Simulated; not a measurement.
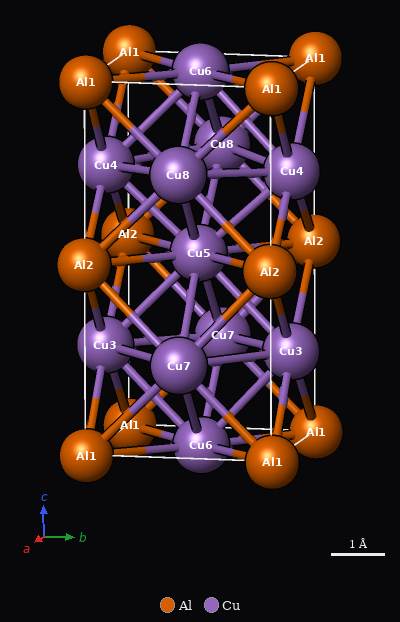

**Figure 1.** The starting structure (ball-and-stick view of the cell of the calculation, seen slightly off an axis; atoms are numbered from 1 in the order of the input). An atom can appear more than once, as a periodic image. Near neighbours in the periodic cell (some may lie outside the picture): Al has 12 Cu at 2.38 to 2.77 Å; Cu has 4 Al at 2.38 to 2.77 Å and 8 Cu at 2.46 to 2.87 Å.

## Geometry relaxation, with input and output: AlCu3

System: AlCu3 (8 atoms in the cell).
Method: DFT PBE, scalar-relativistic, plane waves, PAW.

The structure was made by a generator, so it may or may not be a known phase. The run did not end well. Figures and captions count atoms from 1; the log counts them from 0 in places.

### Output
```
Engine: dft, x86_64-unknown-linux-gnu
Pseudopotentials: kind: paw
Pseudopotential: Al, paw, valence charge 3, recommended cutoff 420 eV (normal), Al.paw
Pseudopotential: Cu, paw, valence charge 19, recommended cutoff 420 eV (normal), Cu.paw
Functional definition: PBE
  parameter kappa = 0.804
  parameter beta = 0.06672455060314922
  exchange = pbe_x(kappa = kappa, mu = beta*pi^2/3)
  correlation = pbe_c(beta = beta)
Crystal: 8 atoms, lattice volume = 101.171 Å³
Basis set: ecut = 420 eV, 1969 PW (Γ), exchange–correlation on 54×50×100 points (8 copies of the dense FFT grid, shifted against one another)
Bands: 72, of which v1, the nominal top of the filled ones, is band 60 counted from 1 (59 counted from 0)
Symmetry: 1 space group operations
Space group: P1 (ITA 1), of the structure as read, at distance tolerance 4.7e-5 Å
k-points: 76 of 144 (time reversal used)
Non-local potential: Al, projectors of the file, l = 0: 2, l = 1: 2, l = 2: 1
Non-local potential: Cu, projectors of the file, l = 0: 3, l = 1: 2, l = 2: 3, l = 3: 1
PAW form: soft (Blöchl's): semilocal exchange-correlation on the pseudo side does not see the compensation charge
PAW one-centre angular grid: Al, 110 points (default); XC on 64 Gauss nodes
PAW one-centre angular grid: Cu, 590 points (default); XC on 64 Gauss nodes
Initial density: superposition of atomic densities (neutral atoms: chi_scale 0, normalization atom), corrected by the library's trained network
Initial wavefunctions: pseudopotential atomic-orbital guess
Functional: x = pbe(κ = 0.804, μ = 0.2195149727645171), c = pbe(β = 0.06672455060314922)
SCF iter   1: F=—  HF=-40827.272912 eV  |F-HF|=—  |Δ(HF+E_count)|=         —  Δρ=3.69e-3  dr2=1.05e-2  ethr=1.77e-3  ⟨swp⟩=5.3  Hψ=19294  notcnv=0  defer=4
preconditioner: auto → Kerker (q_TF=auto, 2.807 Å⁻¹)  [metal: Δε(μ)=0.068 eV  Ē_g=8.571 eV  σ=0.200 eV  W_gap=0.18  n_scr=38 (ndim 8)  ℏωp=31.3 eV  f_vac=0.000  D(μ)=1.65/eV (n_scr^D=6)]
SCF iter   2: F=—  HF=-40827.271694 eV  |F-HF|=—  |Δ(HF+E_count)|=   1.22e-3  Δρ=9.05e-4  dr2=1.02e-3  ethr=8.75e-6  ⟨swp⟩=2.2  Hψ=8467  notcnv=0  defer=3
SCF iter   3: F=—  HF=-40827.271504 eV  |F-HF|=—  |Δ(HF+E_count)|=   1.90e-4  Δρ=7.42e-4  dr2=7.27e-4  ethr=8.51e-7  ⟨swp⟩=2.3  Hψ=7969  notcnv=0  defer=3
SCF iter   4: F=—  HF=-40827.271404 eV  |F-HF|=—  |Δ(HF+E_count)|=   1.00e-4  Δρ=1.76e-4  dr2=6.31e-5  ethr=6.05e-7  ⟨swp⟩=2.1  Hψ=7367  notcnv=0  defer=3
SCF iter   5: F=—  HF=-40827.271399 eV  |F-HF|=—  |Δ(HF+E_count)|=   4.58e-6  Δρ=9.76e-5  dr2=6.93e-6  ethr=5.26e-8  ⟨swp⟩=2.1  Hψ=7744  notcnv=0  defer=3
SCF iter   6: F=—  HF=-40827.271398 eV  |F-HF|=—  |Δ(HF+E_count)|=   9.39e-7  Δρ=6.11e-5  dr2=3.31e-6  ethr=5.78e-9  ⟨swp⟩=2.0  Hψ=7925  notcnv=0  defer=3
SCF iter   7: F=—  HF=-40827.271398 eV  |F-HF|=—  |Δ(HF+E_count)|=   4.96e-7  Δρ=1.27e-5  dr2=2.52e-7  ethr=2.76e-9  ⟨swp⟩=2.0  Hψ=7463  notcnv=0  defer=3
SCF iter   8: F=-40827.271398 eV  HF=-40827.271398 eV  |F-HF|=5.74e-8  |Δ(HF+E_count)|=   4.61e-9  Δρ=6.06e-6  dr2=6.00e-8  ethr=8.33e-11  ⟨swp⟩=8.0  Hψ=23068  notcnv=0
SCF 1 converged in 8 iterations: F = -40827.271398 eV  dr2 = 6.00e-8
  greatest PAW one-centre occupation: 1.000 electrons in one spin orbital (limit 2), on the Cu atom at site 2 (counted from 0), in its partial waves of l = 0
relax step   1: F+E_penalty+E_count = -40827.27139786 eV  Δ(F+E_penalty+E_count) = +0.000e0 eV  max|allowed force component| = 1.083e0 eV/Å  Δτ_max = 0.0000 Å  P = +0.411 GPa  Ω = 101.171 Å³  (8 SCF iters, dr2 threshold 1.00e-7 eV, accepted)
Crystal: 8 atoms, lattice volume = 100.123 Å³
Basis set: ecut = 420 eV, 1955 PW (Γ), exchange–correlation on 54×50×100 points (8 copies of the dense FFT grid, shifted against one another)
Initial density: handed on by an earlier stage of this run
Initial wavefunctions: those handed on with the density
iter 1 solved again at ethr=3.20e-5 eV; its pass at ethr=3.10e-3 eV (dr2=3.84e-2 eV) is discarded
SCF iter   1: F=—  HF=-40827.471626 eV  |F-HF|=—  |Δ(HF+E_count)|=         —  Δρ=8.08e-3  dr2=3.84e-2  ethr=3.20e-5  ⟨swp⟩=1.2  Hψ=22829  notcnv=0
preconditioner: auto → Kerker (q_TF=auto, 2.812 Å⁻¹)  [metal: Δε(μ)=0.021 eV  Ē_g=8.575 eV  σ=0.200 eV  W_gap=0.06  n_scr=38 (ndim 8)  ℏωp=31.5 eV  f_vac=0.000  D(μ)=1.59/eV (n_scr^D=4)]
SCF iter   2: F=—  HF=-40827.462201 eV  |F-HF|=—  |Δ(HF+E_count)|=   9.42e-3  Δρ=3.77e-3  dr2=1.01e-2  ethr=3.20e-5  ⟨swp⟩=2.1  Hψ=7931  notcnv=0
SCF iter   3: F=—  HF=-40827.458925 eV  |F-HF|=—  |Δ(HF+E_count)|=   3.28e-3  Δρ=1.77e-3  dr2=3.01e-3  ethr=8.41e-6  ⟨swp⟩=2.3  Hψ=8603  notcnv=0
SCF iter   4: F=—  HF=-40827.458291 eV  |F-HF|=—  |Δ(HF+E_count)|=   6.35e-4  Δρ=4.57e-4  dr2=4.35e-4  ethr=2.51e-6  ⟨swp⟩=2.1  Hψ=7882  notcnv=0
SCF iter   5: F=—  HF=-40827.458255 eV  |F-HF|=—  |Δ(HF+E_count)|=   3.57e-5  Δρ=7.24e-5  dr2=2.82e-5  ethr=3.63e-7  ⟨swp⟩=1.4  Hψ=5652  notcnv=0
SCF iter   6: F=—  HF=-40827.458256 eV  |F-HF|=—  |Δ(HF+E_count)|=   1.05e-6  Δρ=4.12e-5  dr2=4.41e-6  ethr=2.35e-8  ⟨swp⟩=2.4  Hψ=8222  notcnv=0
SCF iter   7: F=—  HF=-40827.458255 eV  |F-HF|=—  |Δ(HF+E_count)|=   5.93e-7  Δρ=5.88e-5  dr2=3.28e-6  ethr=6.67e-10  ⟨swp⟩=6.6  Hψ=24452  notcnv=0
SCF iter   8: F=-40827.458255 eV  HF=-40827.458255 eV  |F-HF|=1.24e-7  |Δ(HF+E_count)|=   5.33e-7  Δρ=7.76e-6  dr2=1.57e-7  ethr=6.67e-10  ⟨swp⟩=3.0  Hψ=21293  notcnv=0
SCF 2 converged in 8 iterations: F = -40827.458255 eV  dr2 = 1.57e-7
relax step   2: F+E_penalty+E_count = -40827.45825464 eV  Δ(F+E_penalty+E_count) = -1.869e-1 eV  max|allowed force component| = 7.185e-1 eV/Å  Δτ_max = 0.0410 Å  P = +0.766 GPa  Ω = 100.123 Å³  energy of the carried Pulay correction = +6.026e-4 eV  (8 SCF iters, dr2 threshold 8.00e-7 eV, accepted)
Crystal: 8 atoms, lattice volume = 100.312 Å³
Basis set: ecut = 420 eV, 1961 PW (Γ), exchange–correlation on 54×50×100 points (8 copies of the dense FFT grid, shifted against one another)
iter 1 solved again at ethr=5.88e-5 eV; its pass at ethr=3.10e-3 eV (dr2=7.06e-2 eV) is discarded
SCF iter   1: F=—  HF=-40827.609515 eV  |F-HF|=—  |Δ(HF+E_count)|=         —  Δρ=1.19e-2  dr2=7.02e-2  ethr=5.88e-5  ⟨swp⟩=2.1  Hψ=28280  notcnv=0
preconditioner: auto → Kerker (q_TF=auto, 2.811 Å⁻¹)  [metal: Δε(μ)=0.002 eV  Ē_g=8.580 eV  σ=0.200 eV  W_gap=0.01  n_scr=38 (ndim 8)  ℏωp=31.5 eV  f_vac=0.000  D(μ)=1.15/eV (n_scr^D=2)]
SCF iter   2: F=—  HF=-40827.587380 eV  |F-HF|=—  |Δ(HF+E_count)|=   2.21e-2  Δρ=6.83e-3  dr2=2.76e-2  ethr=5.85e-5  ⟨swp⟩=1.0  Hψ=5472  notcnv=0
SCF iter   3: F=—  HF=-40827.577668 eV  |F-HF|=—  |Δ(HF+E_count)|=   9.71e-3  Δρ=1.21e-3  dr2=2.03e-3  ethr=2.30e-5  ⟨swp⟩=2.1  Hψ=9084  notcnv=0
SCF iter   4: F=—  HF=-40827.577399 eV  |F-HF|=—  |Δ(HF+E_count)|=   2.69e-4  Δρ=6.60e-4  dr2=7.64e-4  ethr=1.69e-6  ⟨swp⟩=2.0  Hψ=7755  notcnv=0
SCF iter   5: F=—  HF=-40827.577295 eV  |F-HF|=—  |Δ(HF+E_count)|=   1.03e-4  Δρ=2.40e-4  dr2=1.46e-4  ethr=6.37e-7  ⟨swp⟩=2.3  Hψ=8373  notcnv=0
SCF iter   6: F=—  HF=-40827.577272 eV  |F-HF|=—  |Δ(HF+E_count)|=   2.36e-5  Δρ=1.06e-4  dr2=1.54e-5  ethr=1.21e-7  ⟨swp⟩=1.8  Hψ=7232  notcnv=0
```

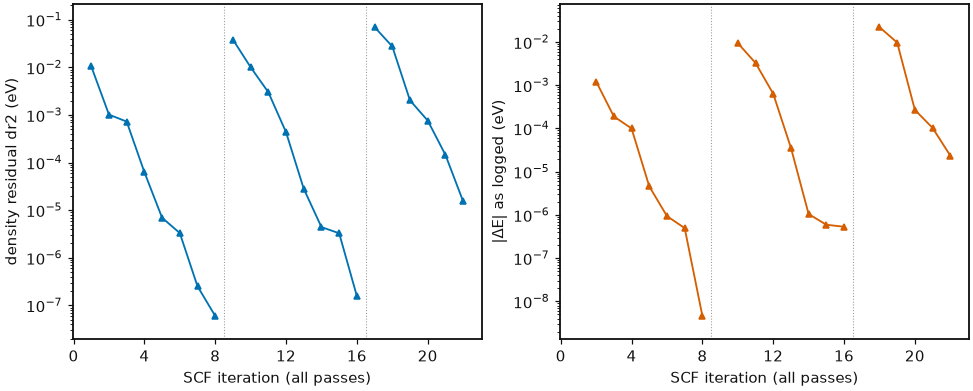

**Figure 2.** Convergence of the self-consistent field: density residual dr2 and size of the energy change against the SCF iteration. Dotted lines part the SCF passes that the log prints in full.

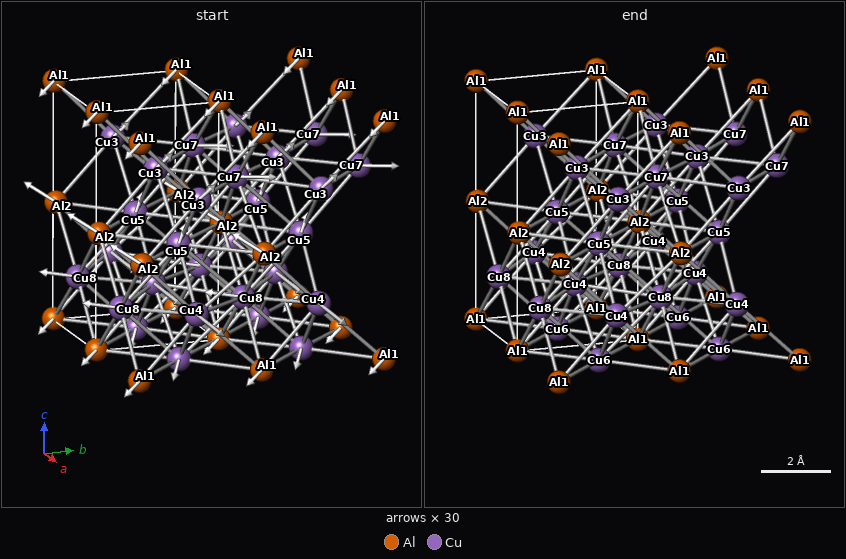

**Figure 3.** Before (left) and after (right) the relaxation, at one scale (ball-and-stick view of the cell of the calculation, set on other vectors, repeated 2 × 2 × 1, seen slightly off an axis). The white arrows give the displacements (without the part carried along by the change of the cell), magnified 30 times. The run was cut off at its time limit before the relaxation converged, so the last structure is only a point on the way. The largest move relative to the cell is that of Cu7, 0.040 Å. Largest moves by element: Cu 0.040 Å, Al 0.038 Å. Cell: a 3.701 → 3.694 Å (−0.2 %), b 3.765 → 3.724 Å (−1.1 %), c 7.269 → 7.279 Å (+0.1 %), α 89.5° → 89.7°, β 89.5° → 89.7°, γ 87.4° → 88.8°. Volume −1.0 %. Distances before and after: Cu4–Cu8 2.866 → 2.755 Å, Al2–Cu5 2.771 → 2.684 Å, Cu3–Cu7 2.775 → 2.696 Å, Cu6–Cu7 2.746 → 2.680 Å. The space group stays P1 (No. 1). The energy falls by 0.187 eV per cell of the calculation in 1 geometry step. Largest force component: 1.1 eV/Å at the start, 0.72 eV/Å at the end. The pressure goes from 0.41 to 0.77 GPa. (Atoms are counted from 1 in the order of the input.)

```
Step cancelled. What follows is not a result of the run: it is the report of the last solve that finished, which converged after 8 SCF iterations.
Free energy (F): -40827.458255 eV
Harris-Foulkes:  -40827.458255 eV  (|F-HF|=1.24e-7)
Internal energy: -40827.426681 eV  (E = F + TS)
E sigma→0 (E₀):  -40827.442468 eV
Entropy (-TS):   -0.031574 eV (-3.947 meV/atom)
Fermi energy:    14.731884 eV
--- Per-component energies (eV) ---
  E_band       = -2381.093719
  E_kinetic    = 1847.231725
  E_local      = -28291.380434  (includes V_loc(G=0)·N_el)
  E_nonlocal   = 2350.803383
  E_hartree    = 12586.970572
  E_xc         = -619.568396
  E_vxc        = -755.066367  (∫ρ·V_xc dr)
  E_paw        = -10905.477358  (= ΣΔE_a)
  E_vpaw       = -2706.630669  (= ΣTr[D̂ρ^β])
  E_aug_tail   = 0.001509  (compensation charges beyond the density's cutoff)
  E_ewald      = -17796.007682
  E_smearing   = -0.031574  (= −TS)
  E_closure    = -0.000000  (closes the sum)
  Σ components = -40827.458255   (vs F -40827.458255, Δ=0.00e0)
--- Forces (eV/Å), atoms counted from 1 ---
  atom   1  Al     0.09287092     0.15972879    -0.02645645
  atom   2  Al    -0.30704993     0.55680909     0.09474166
  atom   3  Cu    -0.09229098    -0.14779776     0.11005427
  atom   4  Cu     0.51389233    -0.71852078    -0.00822943
  atom   5  Cu    -0.28411958    -0.15796125     0.08149439
  atom   6  Cu     0.15002966    -0.00663386    -0.03133971
  atom   7  Cu     0.05590992    -0.22580619    -0.17878214
  atom   8  Cu    -0.12922836     0.54008592    -0.04150910
  max |Σ_I F_I| component: 9.60e-5 eV/Å
--- Stress (GPa, compression-positive) ---
        1.440939      -0.801479      -0.609327
       -0.801479       0.083355      -1.855609
       -0.609327      -1.855609       0.495072
  P = ⅓ Tr σ = 0.6731 GPa (6.731 kbar)
--- Band table (eV; the first three rows and the last of 76) ---
  k-point 0: bands = ["-98.3800", "-98.3720", "-98.3006", "-98.2892", "-98.2825", "-98.2769", "-55.8003", "-55.7906", "-55.7788", "-55.7707", "-55.7191", "-55.7052", "-55.7021", "-55.6996", "-55.6924", "-55.6899", "-55.6819", "-55.6786", "-55.6549", "-55.6499", "-55.5891", "-55.5724", "-55.5679", "-55.5621", "4.2967", "6.7738", "7.3645", "9.5389", "10.0770", "10.0939", "10.2354", "10.3256", "10.3368", "10.3568", "10.5338", "10.5791", "10.6676", "10.9626", "11.2966", "11.3248", "11.4186", "11.5294", "11.6070", "11.6815", "11.7336", "11.8084", "11.8746", "11.9108", "11.9654", "12.2227", "12.3223", "12.3378", "12.4927", "12.6460", "12.7447", "12.7537", "12.7727", "14.2918", "14.4208", "14.7223", "18.2455", "18.4228", "18.4900", "18.6051", "18.7880", "19.0316", "19.3675", "19.6040", "20.2567", "21.1137", "22.0001", "24.5536"]
  k-point 1: bands = ["-98.3800", "-98.3720", "-98.3006", "-98.2892", "-98.2826", "-98.2769", "-55.8003", "-55.7906", "-55.7788", "-55.7707", "-55.7189", "-55.7049", "-55.7024", "-55.6997", "-55.6926", "-55.6897", "-55.6821", "-55.6786", "-55.6548", "-55.6499", "-55.5888", "-55.5725", "-55.5680", "-55.5621", "4.4766", "5.8787", "8.3966", "9.5851", "10.0028", "10.1398", "10.1778", "10.3357", "10.3632", "10.3781", "10.5160", "10.5518", "10.6208", "10.7804", "11.3419", "11.3581", "11.4724", "11.5609", "11.6258", "11.6679", "11.6983", "11.9052", "11.9494", "12.0281", "12.0935", "12.2237", "12.2703", "12.3262", "12.4416", "12.5399", "12.5499", "12.6492", "12.7447", "13.7850", "14.7237", "14.8439", "16.9114", "17.0421", "18.8344", "19.1945", "19.2202", "19.8047", "20.1521", "20.2271", "20.7932", "21.7725", "22.5207", "23.9584"]
  k-point 2: bands = ["-98.3800", "-98.3720", "-98.3006", "-98.2891", "-98.2826", "-98.2769", "-55.8003", "-55.7906", "-55.7788", "-55.7707", "-55.7188", "-55.7047", "-55.7027", "-55.6998", "-55.6928", "-55.6896", "-55.6822", "-55.6786", "-55.6546", "-55.6498", "-55.5885", "-55.5727", "-55.5680", "-55.5621", "4.9473", "5.0840", "9.3729", "9.4306", "9.8532", "10.0141", "10.3493", "10.3821", "10.3979", "10.4200", "10.4906", "10.4948", "10.5194", "10.5642", "11.4027", "11.4446", "11.4972", "11.5283", "11.5911", "11.6182", "12.0155", "12.0565", "12.1233", "12.1551", "12.1585", "12.2209", "12.2332", "12.2875", "12.3028", "12.3593", "12.4696", "12.6108", "12.6492", "12.7446", "15.6145", "15.7220", "15.7396", "15.8755", "18.9649", "19.0023", "19.4394", "19.4840", "21.8843", "22.0551", "22.0694", "22.1482", "22.7166", "22.8371"]
  k-point 75: bands = ["-98.3776", "-98.3742", "-98.3003", "-98.2880", "-98.2831", "-98.2781", "-55.8132", "-55.7883", "-55.7815", "-55.7579", "-55.7178", "-55.7168", "-55.7068", "-55.6976", "-55.6940", "-55.6835", "-55.6781", "-55.6699", "-55.6661", "-55.6388", "-55.6116", "-55.5780", "-55.5609", "-55.5481", "8.3973", "8.4694", "9.2724", "9.3790", "9.4183", "9.5257", "9.9475", "10.0246", "10.8586", "10.9049", "10.9228", "10.9445", "11.0066", "11.0668", "11.2379", "11.2896", "11.3173", "11.3481", "11.3960", "11.4177", "11.4439", "11.4797", "11.8221", "11.9011", "11.9543", "11.9617", "11.9755", "12.0233", "12.3201", "12.3562", "12.3905", "12.4005", "12.4083", "12.4653", "13.1596", "13.2105", "13.3272", "13.3715", "17.4165", "17.5305", "17.8148", "17.9328", "18.0628", "18.1569", "18.9395", "19.0612", "26.2152", "26.3317"]
End of that report.
Error: SIGTERM received: cancelled by the caller after 6 completed SCF iterations
```

### Trajectory as extended XYZ (Å, eV, eV/Å), 2 frames, from step=1 to step=2
```
8
Lattice="0.0152 3.7636 0.0859 0.0153 0.0859 3.7004 7.2687 0.0303 0.0306" Properties=species:S:1:pos:R:3:forces:R:3 step=1 energy=-40827.27140 pressure_GPa=0.41
Al    0.0062    3.8183    3.8022    0.2136   0.2784  -0.0511
Al    3.6936    3.6982    0.0641   -0.5442   0.9136   0.1442
Cu    1.8568    1.9398    0.0297   -0.1402  -0.2547   0.1637
Cu    5.3687    2.0048    0.0777    0.7596  -1.0834   0.0247
Cu    3.7068    1.9410    1.8899   -0.4519  -0.3002   0.1289
Cu    7.2341    1.9262    1.9405    0.2383  -0.0724  -0.0562
Cu    1.8180    0.1434    1.9007    0.0658  -0.3060  -0.2485
Cu    5.4970   -0.0380    1.8621   -0.1410   0.8247  -0.1056
8
Lattice="0.0100 3.7239 0.0393 0.0087 0.0393 3.6942 7.2789 0.0199 0.0175" Properties=species:S:1:pos:R:3:forces:R:3 step=2 energy=-40827.45825 pressure_GPa=0.77
Al    0.0086    3.7499    3.7454    0.0929   0.1597  -0.0265
Al    3.6745    3.6831    0.0280   -0.3070   0.5568   0.0947
Cu    1.8457    1.8960    0.0120   -0.0923  -0.1478   0.1101
Cu    5.3974    1.9487    0.0370    0.5139  -0.7185  -0.0082
Cu    3.6850    1.8851    1.8574   -0.2841  -0.1580   0.0815
Cu    7.2583    1.8819    1.8930    0.1500  -0.0066  -0.0313
Cu    1.8174    0.0782    1.8791    0.0559  -0.2258  -0.1788
Cu    5.4948   -0.0298    1.8579   -0.1292   0.5401  -0.0415
```

The run was set up as follows.

### Input file
```yaml
crystal:
  lattice:
    - [0.0151668025, 3.763595834, 0.0859332107]
    - [0.0152809722, 0.0859332107, 3.7003674119]
    - [7.2686578701, 0.030333605, 0.0305619444]
  atoms:
    - { symbol: Al, position: [0.9916132467, 1.0045287514, -0.0033311837] }
    - { symbol: Al, position: [0.9787737795, -0.0095756142, 0.5061390836] }
    - { symbol: Cu, position: [0.5134876588, -0.0059996501, 0.254398143] }
    - { symbol: Cu, position: [0.5266723465, 0.0026850795, 0.7375054936] }
    - { symbol: Cu, position: [0.5003235578, 0.4949232876, 0.5078805408] }
    - { symbol: Cu, position: [0.4922563247, 0.5047780158, 0.9931516412] }
    - { symbol: Cu, position: [0.024427724, 0.511035856, 0.2489882593] }
    - { symbol: Cu, position: [-0.0275546378, 0.4976242739, 0.7552680223] }
basis:
  ecutwfc: 420
kpoints:
  mp_grid: { grid: [6, 6, 4] }
hamiltonian:
  xc: pbe
scf:
  occupations: { method: gaussian, width: 0.2 }
  lower_state_search: "off"
output:
  forces: true
  stress: true
  eigenvalues: true
relax:
  adjacent_minimum: "off"
  f_tol: 0.025
  max_steps: 60
  cell: { stress_tol: 0.25 }
```

Run as:
```bash
dft run input.yaml --threads 1 --pin off --max-ram 2560MiB --backend cpu --events-out ev --progress --plain --runs-dir out
```

### What the run reported

| quantity | value |
| --- | --- |
| outcome | stopped at the time limit |
| space group (tolerance 0.01 Å) | P1 (1) |
| final cell | a = 3.724 Å, b = 3.694 Å, c = 7.279 Å, α = 89.72°, β = 89.69°, γ = 88.79° |
| hardware | 1 thread of Intel Xeon @ 2.50GHz (Skylake/Cascade Lake), 189 GiB of memory available, shared host |
| wall time | 3.8 min |
| peak memory | 0.66 GiB |

### Diagnosis

The run was cut off by its time limit, so the output is incomplete.
